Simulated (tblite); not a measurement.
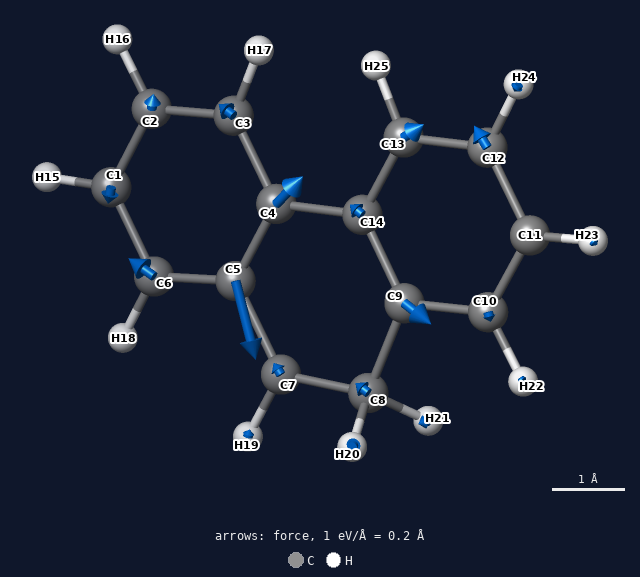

Starting geometry of C14H11 (charge +1) with the computed forces as blue arrows. The picture is a ball-and-stick view, seen at a tilt.

These are results of tblite, GFN2-xTB geometry optimisation, gas phase, not measurements. 

What follows when this structure is relaxed?

It isn't relaxed: the largest force vector, on C5, is 5.72 eV/Å. The final displacements follow the starting forces only in part (cosine between the two patterns 0.56). H21 moves most after the best rigid fit: 0.12 Å. By element the largest moves are H 0.12 Å, C 0.08 Å. Among the contacts that change: C4–C5 1.359 → 1.444 Å, C5–C7 1.458 → 1.373 Å, C5–C6 1.380 → 1.429 Å, C9–C14 1.373 → 1.416 Å. Bond angles that change, for instance: H20–C8–H21 108.6° → 102.3°, C4–C3–H17 125.8° → 120.2°, C7–C8–C9 110.8° → 116.1°. After 28 geometry steps the energy has fallen by 61.0 kJ/mol.

Run time: the GFN2-xTB geometry optimisation behind this (25 atoms in its input) took 0.26 s (wall time) on one thread of Arm Neoverse V2, with a peak memory of 0.18 GiB. The host was shared with other jobs, which can slow a run.
